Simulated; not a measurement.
## Si$_{2}$H$_{7}$O: geometry relaxation (part 1 of 2)

System: Si$_{2}$H$_{7}$O, multiplicity 2.
Method: UKS LDA/def2-SVP.

The input holds or restrains some coordinates. It belongs to a series of runs on one base structure; here: pulled along the bonds that form and break, towards end A. Figures and captions count atoms from 1; the log counts them from 0 in places.

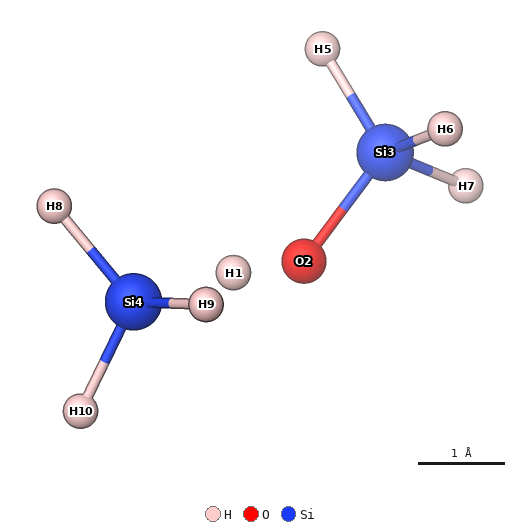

*The starting structure (ball-and-stick view, seen at a tilt; atoms are numbered from 1 in the order of the input).*

Bond lengths as drawn: H–Si 1.46 to 1.47 Å and O–Si 1.59 Å.

Input
```yaml
crystal:
  periodic: [false, false, false]
  atoms:
    - { symbol: H, position_ang: [0.1707, -0.5897, -0.1959] }
    - { symbol: O, position_ang: [1.0804, 0.219, -0.566] }
    - { symbol: Si, position_ang: [0.9416, 1.7931, -0.3537] }
    - { symbol: Si, position_ang: [-1.0568, -1.8673, 0.4052] }
    - { symbol: H, position_ang: [-0.0533, 2.3924, -1.2525] }
    - { symbol: H, position_ang: [0.5545, 2.1303, 1.024] }
    - { symbol: H, position_ang: [2.2881, 2.2837, -0.6527] }
    - { symbol: H, position_ang: [-2.3002, -1.5381, -0.2793] }
    - { symbol: H, position_ang: [-1.1268, -1.6658, 1.8473] }
    - { symbol: H, position_ang: [-0.4981, -3.1576, 0.0236] }
magnetization:
  spin_polarized: true
  initial_magnetization: 1
basis:
  gaussian: { orbitals: def2-SVP }
hamiltonian:
  xc: lda
relax:
  f_tol: 0.15
  max_steps: 25
  restrain:
    - { distance: [0, 3], at: 2.72, k: 30.0 }
    - { distance: [1, 0], at: 0.97, k: 30.0 }
```

Launch command:
```bash
dft run input.yaml --threads 2 --pin off --max-ram 3072MiB --backend cpu --events-out ev --progress --plain --runs-dir out
```

What the program printed
```
The last accepted step is kept in [file] (removed where the run ends without a failure and the disk answers)
Engine: dft, x86_64-unknown-linux-gnu
Functional definition: SPW92
  exchange = slater_x
  correlation = pw_c
941 factors; their error is unknown
mean field evaluation 1: about -17821.3842 eV, gradient 3.9e1 eV
mean field evaluation 2: about -17722.0707 eV, gradient 1.4e2 eV
mean field evaluation 4: about -17826.9720 eV, gradient 9.5e0 eV
mean field evaluation 8: about -17827.5163 eV, gradient 1.3e-1 eV
mean field evaluation 16: about -17827.5164 eV, gradient 8.6e-6 eV
mean field -17827.51638691 eV, -655.1491432943 hartree, gradient 8.6e-6 eV, S^2 0.751397; 1 other end points of the search recorded, 0 dependent functions left out
the calculation of the forces begins
reference -17827.51642453 eV, -655.1491446767 hartree; 22, 21 occupied and 63, 64 virtual orbitals, 941 factors
relax step   1: F+E_penalty+E_count = -17827.51638691 eV  Δ(F+E_penalty+E_count) = +0.000e0 eV  max|allowed force component| = 4.176e0 eV/Å  E_restraint = 12.18405209 eV  max|allowed force component, restraints' pulls added| = 2.485e1 eV/Å  Δτ_max = 0.0000 Å  (41 SCF iters, accepted)
  distance H 0 - Si 3 = 1.8709 Å
  distance O 1 - H 0 = 1.2722 Å
these checks for a lower state are left out or cut short: starts, cluster_reference, orbital_swaps, neighbouring_geometries, increment
941 factors; their error is unknown
mean field -17827.99898401 eV, -655.1668784105 hartree, gradient 2.2e-5 eV, S^2 0.751519; 0 other end points of the search recorded, 0 dependent functions left out
[... from here on the field's lines of each further geometry are left out, up to the last ...]
relax step   2: F+E_penalty+E_count = -17827.99898401 eV  Δ(F+E_penalty+E_count) = -4.826e-1 eV  max|allowed force component| = 3.154e0 eV/Å  E_restraint = 3.78244419 eV  max|allowed force component, restraints' pulls added| = 1.337e1 eV/Å  Δτ_max = 0.1949 Å  (32 SCF iters, accepted)
relax step   3: F+E_penalty+E_count = -17827.88082925 eV  Δ(F+E_penalty+E_count) = +1.182e-1 eV  max|allowed force component| = 3.972e0 eV/Å  E_restraint = 0.26828876 eV  max|allowed force component, restraints' pulls added| = 5.583e0 eV/Å  Δτ_max = 0.1943 Å  (31 SCF iters, accepted)
relax step   4: F+E_penalty+E_count = -17828.17889541 eV  Δ(F+E_penalty+E_count) = -2.981e-1 eV  max|allowed force component| = 8.133e-1 eV/Å  E_restraint = 0.01090559 eV  max|allowed force component, restraints' pulls added| = 1.332e0 eV/Å  Δτ_max = 0.1940 Å  (28 SCF iters, accepted)
relax step   5: F+E_penalty+E_count = -17828.28457903 eV  Δ(F+E_penalty+E_count) = -1.057e-1 eV  max|allowed force component| = 2.134e-1 eV/Å  E_restraint = 0.00292241 eV  max|allowed force component, restraints' pulls added| = 4.905e-1 eV/Å  Δτ_max = 0.2000 Å  (27 SCF iters, accepted)
relax step   6: F+E_penalty+E_count = -17828.28546029 eV  Δ(F+E_penalty+E_count) = -8.813e-4 eV  max|allowed force component| = 2.266e-1 eV/Å  E_restraint = 0.00151355 eV  max|allowed force component, restraints' pulls added| = 2.339e-1 eV/Å  Δτ_max = 0.0339 Å  (27 SCF iters, accepted)
relax step   7: F+E_penalty+E_count = -17828.28790616 eV  Δ(F+E_penalty+E_count) = -2.446e-3 eV  max|allowed force component| = 1.942e-1 eV/Å  E_restraint = 0.00174245 eV  max|allowed force component, restraints' pulls added| = 2.984e-1 eV/Å  Δτ_max = 0.0723 Å  (27 SCF iters, accepted)
relax step   8: F+E_penalty+E_count = -17828.29207652 eV  Δ(F+E_penalty+E_count) = -4.170e-3 eV  max|allowed force component| = 2.286e-1 eV/Å  E_restraint = 0.00078820 eV  max|allowed force component, restraints' pulls added| = 1.744e-1 eV/Å  Δτ_max = 0.0446 Å  (26 SCF iters, accepted)
relax step   9: F+E_penalty+E_count = -17828.29773460 eV  Δ(F+E_penalty+E_count) = -5.658e-3 eV  max|allowed force component| = 2.156e-1 eV/Å  E_restraint = 0.00088538 eV  max|allowed force component, restraints' pulls added| = 2.229e-2 eV/Å  Δτ_max = 0.0721 Å  (26 SCF iters, accepted)
relax step  10: F+E_penalty+E_count = -17828.30523639 eV  Δ(F+E_penalty+E_count) = -7.502e-3 eV  max|allowed force component| = 2.396e-1 eV/Å  E_restraint = 0.00504195 eV  max|allowed force component, restraints' pulls added| = 5.742e-1 eV/Å  Δτ_max = 0.1949 Å  (28 SCF iters, accepted)
relax step  11: F+E_penalty+E_count = -17828.31298082 eV  Δ(F+E_penalty+E_count) = -7.744e-3 eV  max|allowed force component| = 1.794e-1 eV/Å  E_restraint = 0.00298693 eV  max|allowed force component, restraints' pulls added| = 3.593e-1 eV/Å  Δτ_max = 0.0851 Å  (28 SCF iters, accepted)
relax step  12: F+E_penalty+E_count = -17828.31744420 eV  Δ(F+E_penalty+E_count) = -4.463e-3 eV  max|allowed force component| = 1.341e-1 eV/Å  E_restraint = 0.00185577 eV  max|allowed force component, restraints' pulls added| = 1.981e-1 eV/Å  Δτ_max = 0.0842 Å  (28 SCF iters, accepted)
relax step  13: F+E_penalty+E_count = -17828.32773861 eV  Δ(F+E_penalty+E_count) = -1.029e-2 eV  max|allowed force component| = 1.194e-1 eV/Å  E_restraint = 0.00145872 eV  max|allowed force component, restraints' pulls added| = 1.719e-1 eV/Å  Δτ_max = 0.1951 Å  (26 SCF iters, accepted)
the calculation of the forces begins
reference -17828.33323931 eV, -655.1791620663 hartree; 22, 21 occupied and 63, 64 virtual orbitals, 941 factors
relax step  14: F+E_penalty+E_count = -17828.33320254 eV  Δ(F+E_penalty+E_count) = -5.464e-3 eV  max|allowed force component| = 1.889e-1 eV/Å  E_restraint = 0.00106405 eV  max|allowed force component, restraints' pulls added| = 1.422e-1 eV/Å  Δτ_max = 0.1951 Å  (26 SCF iters, accepted)
  distance H 0 - Si 3 = 2.7231 Å
  distance O 1 - H 0 = 0.9778 Å
941 factors; their error is unknown
mean field evaluation 128: about -17828.3332 eV, gradient 1.9e-3 eV
```

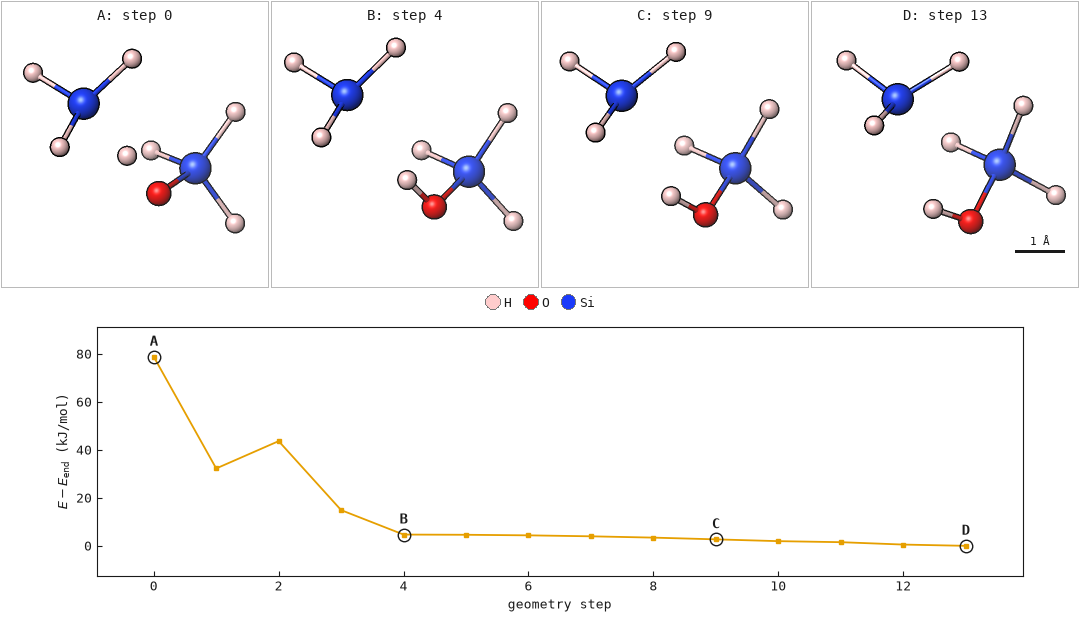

*Frames of the restrained relaxation (ball-and-stick view, seen at a tilt) above the curves, on which the letters mark them (the first geometry is step 0 here and step 1 in the log).*

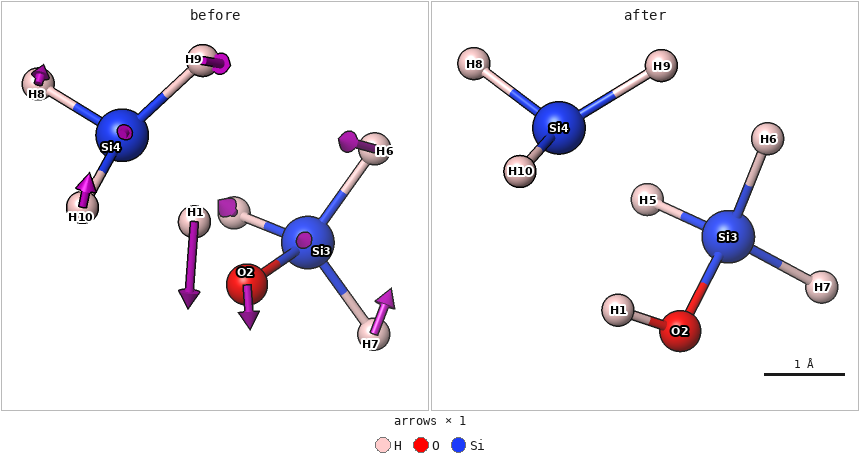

*Before (left) and after (right) the restrained relaxation, at one scale (ball-and-stick view, seen at a tilt). The pink arrows give the displacements, at true length.*

After 13 geometry steps the energy has fallen by 78.8 kJ/mol. The largest force component goes from 4.2 to 0.19 eV/Å. The largest move after the best rigid fit is that of H1, 1.14 Å. By element the largest moves are H 1.14 Å, O 0.59 Å, Si 0.27 Å. Among the contacts that change: H1–O2 1.272 → 0.978 Å, O2–Si3 1.594 → 1.669 Å, Si3–H6 1.470 → 1.522 Å, Si3–H7 1.464 → 1.509 Å. New bonds form: H1–O2 (1.27 → 0.98 Å). Among the angles that change: O2–Si3–H7 102.9° → 105.7°, H8–Si4–H10 113.8° → 111.5°. (Atoms are counted from 1 in the order of the input.)

```
mean field -17828.33320254 eV, -655.1791607152 hartree, gradient 2.2e-5 eV, S^2 0.751312; 1 other end points of the search recorded, 0 dependent functions left out
the calculation of the forces begins
reference -17828.33323931 eV, -655.1791620663 hartree; 22, 21 occupied and 63, 64 virtual orbitals, 941 factors
Total energy: -17828.33323931 eV, -655.1791620663 hartree
Atom 0 at     0.985953    -0.581054    -1.003455 Å, force    -0.133067    -0.117119     0.013388 eV/Å
Atom 1 at     1.573817     0.189316    -0.872564 Å, force     0.007529     0.188858     0.089432 eV/Å
Atom 2 at     0.829953     1.556876    -0.270341 Å, force     0.101695    -0.005153     0.082215 eV/Å
Atom 3 at    -1.095102    -1.636950     0.399879 Å, force     0.035030    -0.042253     0.112496 eV/Å
Atom 4 at    -0.274602     2.063746    -1.169308 Å, force     0.000779    -0.014699     0.011921 eV/Å
Atom 5 at     0.234134     1.343185     1.113743 Å, force     0.046237     0.007236    -0.142163 eV/Å
Atom 6 at     1.913623     2.602368    -0.173288 Å, force    -0.100507    -0.107815    -0.015955 eV/Å
Atom 7 at    -2.455987    -1.376886    -0.188524 Å, force     0.016616     0.028312    -0.025681 eV/Å
Atom 8 at    -0.957834    -1.051906     1.784701 Å, force     0.015844    -0.026148    -0.101269 eV/Å
Atom 9 at    -0.753855    -3.108696     0.379157 Å, force     0.009843     0.088781    -0.024384 eV/Å
Dipole moment:    -0.302114    -0.208887     0.052654 e Å
```

Trajectory as extended XYZ (Å, eV, eV/Å), 14 frames, from step=1 to step=14
```
10
Properties=species:S:1:pos:R:3:forces:R:3 step=1 energy=-17827.51639
H     0.1707   -0.5897   -0.1959    1.6533   1.4794  -0.6736
O     1.0804    0.2190   -0.5660   -1.4279  -4.1761   0.3852
Si    0.9416    1.7931   -0.3537   -0.5394   0.9946   0.2719
Si   -1.0568   -1.8673    0.4052    0.6910   0.8433  -0.3169
H    -0.0533    2.3924   -1.2525   -0.4757   0.5356  -0.4860
H     0.5545    2.1303    1.0240   -0.1308   0.3743   0.7584
H     2.2881    2.2837   -0.6527    0.7208   0.4560  -0.1554
H    -2.3002   -1.5381   -0.2793   -0.7528   0.1511  -0.3942
H    -1.1268   -1.6658    1.8473   -0.0558   0.0880   0.8342
H    -0.4981   -3.1576    0.0236    0.3173  -0.7462  -0.2235
```

Cost: the LDA/def2-SVP relaxation behind this (10 atoms in its input) needed 16 s (wall time) on 2 threads of AMD EPYC 9R14 (Zen 4), with a peak memory of 0.16 GiB. The host was shared with other jobs. The program was a development build.
